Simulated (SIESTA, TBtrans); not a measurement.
# Transport through 1 layer of Ag in Al(111), on the host's in-plane sites (partly relaxed at zero bias, lead layers held), first of a series, part 2 of 3

Aim: the trend of the conductance over a series that starts from 1 layer of Ag in Al(111), on the host's in-plane sites (partly relaxed at zero bias, lead layers held). The current runs along the third cell vector; the first and last atoms are layers of the leads.

SIESTA 5.4.2 and TBtrans 5.4.2; PBE, numerical atomic orbitals (DZP), PseudoDojo norm-conserving files converted to PSML; Green functions with half-infinite leads (the session's first sound run).

So far. Step 2 (Relaxing the channel): The path lists 4 of the run's 5 geometries; the energy of the last one is missing from the table. From the first geometry to the last the energy changes by -0.0322 eV. Step 3 (The electrode): SIESTA lists orbital radii in bohr. The longest on the lead's atoms, 7.97 bohr, is 4.22 Å, so two such orbitals overlap up to 8.43 Å; the nearest atoms of layers two apart are 9.47 Å apart. The projectors of the pseudopotentials let the Hamiltonian reach a little farther than the overlap.

## Step 4: Self-consistent junction, 0 V, case layers 1

This step: PBE, numerical atomic orbitals (DZP), PseudoDojo norm-conserving files converted to PSML; periodic run of the junction (SIESTA 5.4.2).

System of this step: 1 layer of Ag in Al(111), on the host's in-plane sites as built, then relaxed. The cell holds 15 atoms: 14 Al and 1 Ag. Cell: a = 2.857 Å, b = 2.857 Å, c = 35.183 Å, α = 90.0°, β = 90.0°, γ = 60.0°. Regions: left electrode layer, 3 atoms (3 Al); scattering region, 9 atoms (8 Al and 1 Ag); right electrode layer, 3 atoms (3 Al). The structure's axis is c.

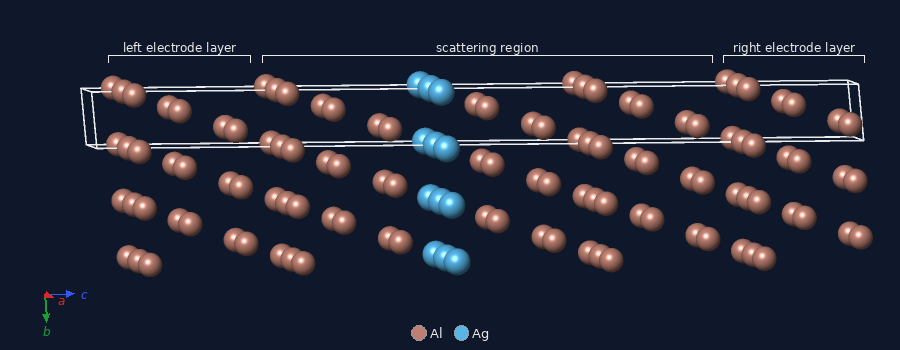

The cell of this step (aluminium pink, silver blue). 2×3×1 cells are drawn. Some periodic images of atoms are drawn too.

The junction runs as a periodic cell, and its Hamiltonian is saved for the transmission.

DEV.fdf

```
SystemLabel DEV
NumberOfAtoms 15
NumberOfSpecies 2
%block ChemicalSpeciesLabel
  1 13 Al
  2 47 Ag
%endblock ChemicalSpeciesLabel
LatticeConstant 1.0 Ang
%block LatticeVectors
  2.856711 0.000000 0.000000
  1.428356 2.473985 0.000000
  0.000000 0.000000 35.183187
%endblock LatticeVectors
AtomicCoordinatesFormat Ang
%block AtomicCoordinatesAndAtomicSpecies
  0.000000 0.000000 1.166248 1
  1.428356 0.824662 3.498743 1
  2.856711 1.649323 5.831238 1
  -0.000001 -0.000000 8.196353 1
  1.428355 0.824662 10.559310 1
  2.856718 1.649327 12.908441 1
  0.000000 0.000000 15.258289 2
  1.428349 0.824658 17.609922 1
  2.856712 1.649323 19.958695 1
  0.000001 0.000000 22.331976 1
  1.428355 0.824661 24.697843 1
  2.856711 1.649323 27.017684 1
  0.000000 0.000000 29.351949 1
  1.428356 0.824662 31.684444 1
  2.856711 1.649323 34.016939 1
%endblock AtomicCoordinatesAndAtomicSpecies
XC.Functional GGA
XC.Authors PBE
PAO.BasisSize DZP
PAO.EnergyShift 0.01 Ry
PAO.SplitNorm 0.15
Mesh.Cutoff 300 Ry
ElectronicTemperature 300 K
Spin non-polarized
MaxSCFIterations 200
SCF.MustConverge true
SCF.DM.Tolerance 0.0001
SCF.H.Tolerance 0.001 eV
SCF.Mixer.Method Pulay
SCF.Mixer.Weight 0.05
SCF.Mixer.History 10
WriteMullikenPop 1
%block kgrid.MonkhorstPack
  10 0 0 0.0
  0 10 0 0.0
  0 0 2 0.0
%endblock kgrid.MonkhorstPack
%block TS.Elecs
  Left
  Right
%endblock TS.Elecs
%block TS.Elec.Left
  HS ELEC.TSHS
  DM-init bulk
  chemical-potential Left
  semi-inf-direction -A3
  electrode-position 1
  bulk true
  Eta 0.0001 eV
  Out-of-core true
  tbt.Out-of-core false
%endblock TS.Elec.Left
%block TS.Elec.Right
  HS ELEC.TSHS
  DM-init bulk
  chemical-potential Right
  semi-inf-direction +A3
  electrode-position end -1
  bulk true
  Eta 0.0001 eV
  Out-of-core true
  tbt.Out-of-core false
%endblock TS.Elec.Right
%block TS.ChemPots
  Left
  Right
%endblock TS.ChemPots
%block TS.ChemPot.Left
  mu V/2
  contour.eq
    begin
      C-Left
      T-Left
    end
%endblock TS.ChemPot.Left
%block TS.Contour.C-Left
  part circle
  from -110.0 eV + V/2 to -10 kT + V/2
  points 40
  method g-legendre
%endblock TS.Contour.C-Left
%block TS.Contour.T-Left
  part tail
  from prev to inf
  points 10
  method g-fermi
%endblock TS.Contour.T-Left
%block TS.ChemPot.Right
  mu -V/2
  contour.eq
    begin
      C-Right
      T-Right
    end
%endblock TS.ChemPot.Right
%block TS.Contour.C-Right
  part circle
  from -110.0 eV - V/2 to -10 kT - V/2
  points 40
  method g-legendre
%endblock TS.Contour.C-Right
%block TS.Contour.T-Right
  part tail
  from prev to inf
  points 10
  method g-fermi
%endblock TS.Contour.T-Right
TS.Elecs.Neglect.Principal true
TS.Contours.Eq.Pole 2.5 eV
%block TS.Contours.nEq
  neq
%endblock TS.Contours.nEq
%block TS.Contour.nEq.neq
  part line
  from -|V|/2 - 5 kT to |V|/2 + 5 kT
  delta 0.02 eV
  method mid-rule
%endblock TS.Contour.nEq.neq
Diag.ParallelOverK true
SaveElectrostaticPotential true
DM.UseSaveDM true
SolutionMethod diagon
TS.HS.Save true
```

Launch:

```sh
$ OMP_NUM_THREADS=1 mpirun -n 8 siesta DEV.fdf > s0.scf0.out
```

Log:

```text
[set-up: chosen lines alone; mixer, timer, moment and ruler lines and repeats of a warning are left out throughout]
                           *  WELCOME TO SIESTA  *
reinit: Reading from file DEV.fdf
reinit: System Label: DEV
Semicore shell(s) with  8 electrons included in the valence for Ag
# WARNING: This information might be incomplete!
siesta: System type = bulk
initatomlists: Number of atoms, orbitals, and projectors:     15   201   270
redata: Spin configuration                          = none
redata: Mesh Cutoff                                 =   300.0000 Ry
redata: Max. number of SCF Iter                     =      200
Total number of electrons:    61.000000
siesta: k-grid: Number of k-points = 116
Attempting to read DM from file... Failed...
InitMesh: MESH = 30 x 30 x 384 = 345600
InitMesh: Mesh cutoff (required, used) =   300.000   329.226 Ry
[...]
iscf     Eharris(eV)        E_KS(eV)     FreeEng(eV)     dDmax    Ef(eV) dHmax(eV)
   scf:    1    -1645.711409    -3964.819253    -3964.837040  1.595229 -3.741806425.833185
   scf:    2    75382.806938    18896.560356    18896.553567  6.510255 -5.894352**********
   scf:    3    -9561.421528    -4722.205891    -4722.219211  6.402570 -4.287120210.610704
   scf:    4    -5217.229164    -5044.620324    -5044.632926  0.307225 -4.211220 80.299120
   scf:    5    -5114.649737    -5088.856174    -5088.865876  0.060564 -4.237005 33.244678
   scf:    6    -5093.248184    -5097.569782    -5097.584743  0.083701 -4.256893 11.453753
   scf:    7    -5097.118688    -5097.530702    -5097.545817  0.010908 -4.262795 14.161009
   scf:    8    -5096.813487    -5098.455358    -5098.469426  0.098357 -4.277004  7.292380
   scf:    9    -5099.075081    -5098.874723    -5098.889114  0.011856 -4.282849  2.340685
   scf:   10    -5095.032627    -5097.776024    -5097.791116  0.044183 -4.313601 12.196181
   scf:   11    -5099.373798    -5098.906011    -5098.920589  0.014031 -4.307455  3.098980
   scf:   12    -5098.976332    -5098.944375    -5098.958893  0.002358 -4.306078  2.290093
   scf:   13    -5099.008354    -5098.990576    -5099.004961  0.015125 -4.314378  0.537784
   scf:   14    -5098.830906    -5098.946900    -5098.961042  0.003874 -4.315853  2.151049
   scf:   15    -5098.994698    -5098.994474    -5099.008872  0.002680 -4.320788  0.149402
   scf:   16    -5098.994983    -5098.994824    -5099.009236  0.000697 -4.321783  0.035883
   scf:   17    -5098.994975    -5098.994904    -5099.009330  0.000631 -4.322702  0.015939
   scf:   18    -5098.995166    -5098.995048    -5099.009520  0.002043 -4.325608  0.015693
   scf:   19    -5098.995081    -5098.995065    -5099.009547  0.000421 -4.326147  0.011257
   scf:   20    -5098.995092    -5098.995081    -5099.009578  0.000675 -4.326975  0.005067
   scf:   21    -5098.995084    -5098.995083    -5099.009585  0.000300 -4.327392  0.006321
   scf:   22    -5098.995086    -5098.995085    -5099.009592  0.000408 -4.328028  0.004741
   scf:   23    -5098.995085    -5098.995085    -5099.009593  0.000128 -4.328225  0.004527
   scf:   24    -5098.995089    -5098.995088    -5099.009596  0.000201 -4.328448  0.001779
   scf:   25    -5098.995089    -5098.995088    -5099.009596  0.000058 -4.328476  0.001394
   scf:   26    -5098.995092    -5098.995090    -5099.009596  0.000087 -4.328473  0.000635
SCF Convergence by DM+H criterion
max |DM_out - DM_in|         :     0.0000867543
max |H_out - H_in|      (eV) :     0.0006353118
SCF cycle converged after 26 iterations
[...]
siesta: E_KS(eV) =            -5098.9951
[...]
Max    0.096241    constrained
[...]
siesta: Final energy (eV):
siesta:  Band Struct. =   -1035.609499
siesta:       Kinetic =    1759.910528
siesta:       Hartree =    9681.932176
siesta:         Edftu =       0.000000
siesta:       Eso     =       0.000000
siesta:    Ext. field =       0.000000
siesta:         Exch. =    -946.832836
siesta:         Corr. =     -95.132686
siesta:     Bulk bias =       0.000000
siesta:   Exch.-corr. =   -1041.965522
siesta:  Ion-electron =  -21219.633683
siesta:       Ion-ion =    5720.761410
siesta:       Ekinion =       0.000000
siesta: D3 dispersion =       0.000000
siesta:         Total =   -5098.995090
siesta:         Fermi =      -4.328473
siesta: Atomic forces (eV/Ang):
siesta:      1    0.000000    0.000000   -0.011788
siesta:      2   -0.000001   -0.000001    0.035339
siesta:      3    0.000000    0.000001    0.057683
siesta:      4    0.000001    0.000000   -0.012335
siesta:      5    0.000002    0.000001    0.059432
siesta:      6    0.000000    0.000001    0.075883
siesta:      7   -0.000000   -0.000000    0.004637
siesta:      8    0.000005    0.000002   -0.078705
siesta:      9   -0.000002   -0.000001   -0.031314
siesta:     10   -0.000001   -0.000001   -0.010006
siesta:     11    0.000001    0.000000   -0.096241
siesta:     12    0.000000    0.000000    0.003957
siesta:     13   -0.000000   -0.000000    0.006308
siesta:     14   -0.000000   -0.000000    0.037083
siesta:     15    0.000000    0.000000   -0.038090
siesta: ----------------------------------------
siesta:    Tot    0.000005    0.000003    0.001842
[...]
WARNING: BASIS_ENTHALPY and BASIS_HARRIS_ENTHALPY files are deprecated. They will be removed in future releases.
[...]
Mulliken Atomic Populations:
Atom #   charge [q] valence [e]  Species
     1     0.000601    2.999399  Al
     2     0.005139    2.994861  Al
     3     0.002784    2.997216  Al
     4     0.011831    2.988169  Al
     5     0.007365    2.992635  Al
     6    -0.161135    3.161135  Al
     7     0.265794   18.734206  Ag
     8    -0.159158    3.159158  Al
     9     0.006177    2.993823  Al
    10     0.009272    2.990728  Al
    11     0.005173    2.994827  Al
    12     0.006963    2.993037  Al
    13    -0.000937    3.000937  Al
    14     0.000044    2.999956  Al
    15     0.000088    2.999912  Al
--------------------
 Total    -0.000000
[...]
Job completed
Job completed
```

Elapsed: 53 s, on 8 MPI ranks of Arm Neoverse V2, shared host; peak memory 2 GiB.

Numbers from this step:

| Property | Result |
| --- | --- |
| free energy | -5099.0096 eV |
| Fermi energy | -4.328 eV |
| orbitals | 201 |
| lead step | 0.009079 eV |

This run is periodic; the leads' self-energies come in only at the next step. Counted from each run's Fermi level, the end layer's on-site energies lie 0.0091 eV from those of the bulk electrode, a small step on average.

## Step 5: Transmission at zero bias, 15 atoms, case layers 1

This step: PBE, numerical atomic orbitals (DZP), PseudoDojo norm-conserving files converted to PSML; Hamiltonian of the periodic cell between leads' self-energies (TBtrans 5.4.2).

With the Hamiltonian fixed, the transmission follows on an energy grid along the real axis; no further self-consistency is needed.

TBT.fdf

```
TS.Voltage 0 eV
TBT.HS DEV.TSHS
%block TBT.k
  18 0 0 0.0
  0 18 0 0.0
  0 0 1 0.0
%endblock TBT.k
%block TBT.Contour.line
  from -1.02 eV to 1.02 eV
  delta 0.04 eV
  method mid-rule
%endblock TBT.Contour.line
TBT.T.Bulk true
TBT.DOS.Gf true
TBT.T.Eig 0
TBT.Elecs.Eta 0.0001 eV
%include DEV.fdf
```

Launch:

```sh
$ OMP_NUM_THREADS=1 mpirun -n 8 tbtrans TBT.fdf > s0.tbt0.out
```

Log:

```text
[set-up: chosen lines alone; mixer, timer, moment and ruler lines and repeats of a warning are left out throughout]
                           *  WELCOME TO TBtrans  *
reinit: Reading from file TBT.fdf
reinit: System Label: DEV
tbt: Number of transport k-points = 164
tbt: Electronic temperature (reference)             =  300.0000 K
tbt: No applied bias
tbt:           >> Electrodes <<
tbt: >> Left
tbt:   Chemical shift                               =    0.000000 eV
tbt:   Electronic temperature                       =  300.000000 K
tbt:   Electrode self-energy imaginary Eta          =  0.1000E-03 eV
tbt: >> Right
tbt:   Chemical shift                               =    0.000000 eV
tbt:   Electronic temperature                       =  300.000000 K
tbt:   Electrode self-energy imaginary Eta          =  0.1000E-03 eV
ts:              >> TBtrans contour <<
 Left principal cell is extending out with 384 elements:
    Atom 3 connects with atom 1
    Orbital 37 connects with orbital 11
    Hamiltonian value: |H(37,6368)|@R=2 =  0.108E-06 eV
    Overlap          :  S(37,6368)|@R=2 =   0.00
 Right principal cell is extending out with 384 elements:
    Atom 1 connects with atom 3
    Orbital 11 connects with orbital 37
    Hamiltonian value: |H(11,9826)|@R=-2 =  0.108E-06 eV
    Overlap          :  S(11,9826)|@R=-2 =   0.00
Region (9): [A]-device
  [ 4 -- 12 ]
  [ 1 -- 3 ]
  [ 4 -- 6 ]
  [ 13 -- 15 ]
  [ 9 -- 12 ]
Region (3): [TRI] device region
tbt: [memory] sum of electrode and sparse: 10.464 MB
tbt: Estimated file size of DEV.TBT.nc: 6.519 MB
[...]
Currents (ensure entire Fermi function window):
Left -> Right, V [V] / I [A]:  0.00000     V /  0.00000     A
Left -> Right, V [V] / P [W]:  0.00000     V /  0.00000     W
```

The job ended after 15 s (8 MPI ranks; peak memory 0.38 GiB).

This step gave:

```yaml
transmission_at_the_fermi_level: 0.8108
open_channels_of_the_lead: 1.299
conductance: 0.8165 G₀
conductance_per_area: 8.95e14 S/m²
```

One spin. The transmission by energy, zero at the Fermi level:

```csv
energy (eV),transmission
-1.000,0.860
-0.840,0.892
-0.680,0.878
-0.520,0.872
-0.400,0.817
-0.240,0.776
-0.080,0.823
-0.040,0.826
0.000,0.811
0.080,0.825
0.160,0.886
0.240,0.873
0.400,0.855
0.520,0.896
0.560,0.926
0.680,0.889
0.840,0.894
1.000,0.902
```

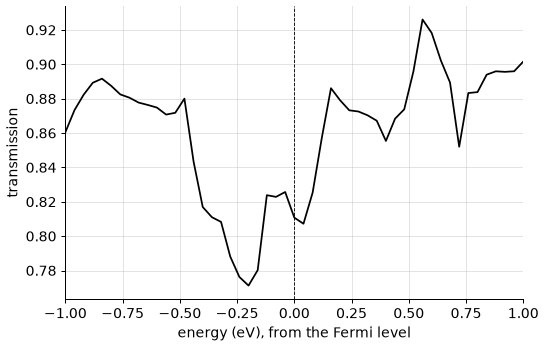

Transmission, plotted against energy.

At the mean Fermi level; k in fractions of b1, b2. Transmission by k, the first 40 of 164 rows:

```csv
k1,k2,weight,t
-0.4444,-3.44e-17,0.006173,0.8014
-0.3889,-4.56e-17,0.006173,0.9937
-0.3333,-1.55e-17,0.006173,0.9424
-0.2778,-2.67e-17,0.006173,0.9515
-0.2222,-1.72e-17,0.006173,0.9165
-0.1667,-7.73e-18,0.006173,0.8662
-0.1111,-8.60e-18,0.006173,0.8286
-0.05556,-4.30e-18,0.006173,0.8145
0,0,0.003086,0.8069
0.5,2.92e-17,0.003086,0.9401
-0.4444,0.05556,0.006173,0.8892
-0.3889,0.05556,0.006173,0.8828
-0.3333,0.05556,0.006173,0.9966
-0.2778,0.05556,0.006173,0.9532
-0.2222,0.05556,0.006173,0.94
-0.1667,0.05556,0.006173,0.8972
-0.1111,0.05556,0.006173,0.8447
-0.05556,0.05556,0.006173,0.8236
0,0.05556,0.006173,0.8145
0.05556,0.05556,0.006173,0.8145
0.1111,0.05556,0.006173,0.8237
0.1667,0.05556,0.006173,0.8447
0.2222,0.05556,0.006173,0.8972
0.2778,0.05556,0.006173,0.94
0.3333,0.05556,0.006173,0.953
0.3889,0.05556,0.006173,0.9966
0.4444,0.05556,0.006173,0.8828
0.5,0.05556,0.006173,0.8892
-0.4444,0.1111,0.006173,1.004
-0.3889,0.1111,0.006173,0.002129
-0.3333,0.1111,0.006173,0.9562
-0.2778,0.1111,0.006173,0.9305
-0.2222,0.1111,0.006173,0.9601
-0.1667,0.1111,0.006173,0.9317
-0.1111,0.1111,0.006173,0.8881
-0.05556,0.1111,0.006173,0.8447
0,0.1111,0.006173,0.8286
0.05556,0.1111,0.006173,0.8237
0.1111,0.1111,0.006173,0.8286
0.1667,0.1111,0.006173,0.8447
```

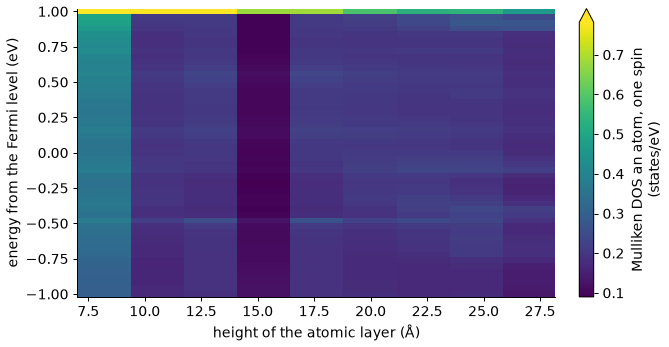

Mulliken DOS an atom, one spin over height of the atomic layer and energy from the Fermi level.

One spin. Open channels of the lead against energy, zero at the Fermi level:

```csv
energy (eV),open channels of the lead
-1.000,1.24
-0.880,1.21
-0.760,1.28
-0.640,1.24
-0.520,1.24
-0.400,1.28
-0.280,1.32
-0.160,1.34
-0.040,1.37
0.000,1.30
0.040,1.30
0.160,1.41
0.280,1.43
0.400,1.45
0.520,1.48
0.640,1.48
0.760,1.48
0.880,1.60
1.000,1.54
```

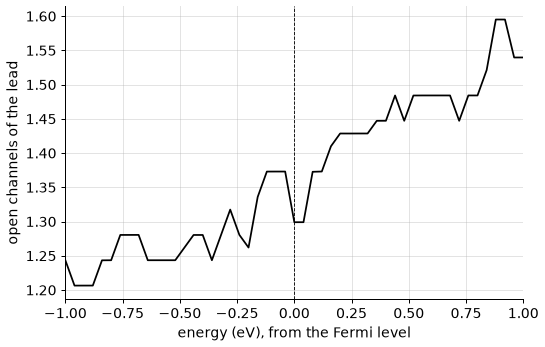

Open channels of the lead, plotted against energy.

One spin; device region. Density of states, device against energy, zero at the Fermi level; read off at these points:

```csv
energy (eV),"density of states, device (states/eV)"
-1.000,1.62
-0.880,1.61
-0.760,1.66
-0.640,1.75
-0.520,1.83
-0.480,2.12
-0.400,1.86
-0.280,1.76
-0.160,1.79
-0.040,1.90
0.000,1.84
0.040,1.81
0.160,1.96
0.280,1.83
0.400,1.87
0.520,1.96
0.640,1.87
0.760,1.84
0.880,2.10
1.000,6.19
```

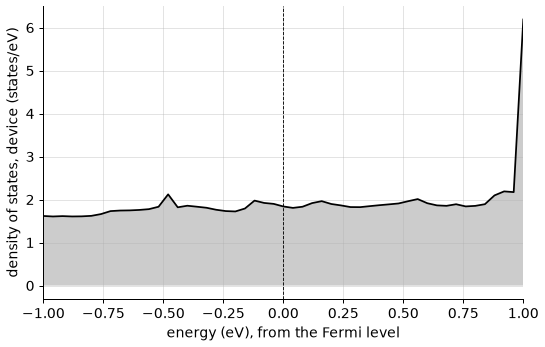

Density of states, device against energy.

The conductance is 0.817 G0. By hand: With G0 = 2e²/h = 77.48 µS, G = 0.817 × 77.48 µS = 63.3 µS, a resistance of 15.8 kΩ a cell. Per area that is a resistance of 0.00112 Ω µm², or 0.431 fΩ m² once the contact resistance of the lead's 1.330 channels (thermal mean) is taken off.

## Step 6: Self-consistent junction, 0 V, case layers 2

This step: PBE, numerical atomic orbitals (DZP), PseudoDojo norm-conserving files converted to PSML; periodic run of the junction (SIESTA 5.4.2).

System of this step: 2 layers of Ag in Al(111), on the host's in-plane sites as built, then relaxed. The cell holds 15 atoms: 13 Al and 2 Ag. Its edges and angles: a = 2.857 Å, b = 2.857 Å, c = 35.379 Å, α = 90.0°, β = 90.0°, γ = 60.0°. Regions: left electrode layer, 3 atoms (3 Al); scattering region, 9 atoms (7 Al and 2 Ag); right electrode layer, 3 atoms (3 Al). The structure's axis is c.

Changed here: layers 2.

Edit DEV.fdf of step 4 so:

```diff
@@ -11,3 +11,3 @@
   1.428356 2.473985 0.000000
-  0.000000 0.000000 35.183187
+  0.000000 0.000000 35.378947
 %endblock LatticeVectors
@@ -18,14 +18,14 @@
   2.856711 1.649323 5.831238 1
-  -0.000001 -0.000000 8.196353 1
-  1.428355 0.824662 10.559310 1
-  2.856718 1.649327 12.908441 1
-  0.000000 0.000000 15.258289 2
-  1.428349 0.824658 17.609922 1
-  2.856712 1.649323 19.958695 1
-  0.000001 0.000000 22.331976 1
-  1.428355 0.824661 24.697843 1
-  2.856711 1.649323 27.017684 1
-  0.000000 0.000000 29.351949 1
-  1.428356 0.824662 31.684444 1
-  2.856711 1.649323 34.016939 1
+  -0.000001 -0.000000 8.223707 1
+  1.428353 0.824660 10.623403 1
+  2.856726 1.649332 12.960570 1
+  -0.000010 -0.000005 15.259059 2
+  1.428370 0.824673 17.788939 2
+  2.856696 1.649315 20.087112 1
+  -0.000000 0.000000 22.429102 1
+  1.428356 0.824662 24.834204 1
+  2.856714 1.649325 27.215304 1
+  0.000000 0.000000 29.547709 1
+  1.428356 0.824662 31.880204 1
+  2.856711 1.649323 34.212699 1
 %endblock AtomicCoordinatesAndAtomicSpecies
```

Launch:

```sh
$ OMP_NUM_THREADS=1 mpirun -n 8 siesta DEV.fdf > s1.scf0.out
```

Log:

```text
[...]
initatomlists: Number of atoms, orbitals, and projectors:     15   207   270
siesta: k-grid: Number of k-points = 116
Attempting to read DM from file... Failed...
InitMesh: MESH = 30 x 30 x 384 = 345600
[...]
iscf     Eharris(eV)        E_KS(eV)     FreeEng(eV)     dDmax    Ef(eV) dHmax(eV)
[...]
scf:   24    -9253.223878    -9253.223877    -9253.240341  0.000543 -4.142114  0.009636
   scf:   25    -9253.223878    -9253.223878    -9253.240343  0.000060 -4.142199  0.002359
   scf:   26    -9253.223878    -9253.223878    -9253.240344  0.000097 -4.142261  0.001402
   scf:   27    -9253.223877    -9253.223877    -9253.240344  0.000056 -4.142269  0.000893
[...]
SCF Convergence by DM+H criterion
max |DM_out - DM_in|         :     0.0000557806
max |H_out - H_in|      (eV) :     0.0008933566
SCF cycle converged after 27 iterations
siesta:         Total =   -9253.223877
siesta:         Fermi =      -4.142269
Job completed
```

It took 54 s on 8 MPI ranks; peak memory 2 GiB.

Numbers from this step:

```
free energy  : -9253.2403 eV
Fermi energy : -4.142 eV
orbitals     : 207
lead step    : 0.008748 eV
```

Counted from each run's Fermi level, the end layer's on-site energies lie 0.0087 eV from those of the bulk electrode, a small step on average.

(Part 2 of 3 ends here.)

[Logs are printed without paths, hosts, clocks, repeated set-up lines and the standing remarks that a program may print on its own settings, such as how far it seeks lower states.]

[Hosts, paths, dates, database ids (printed as entryN), source tags and the programs' standing remarks are cut or masked in the printed files.]

[The hand estimate by Mott's formula is printed only where it lies within 25 % of the full integral.]
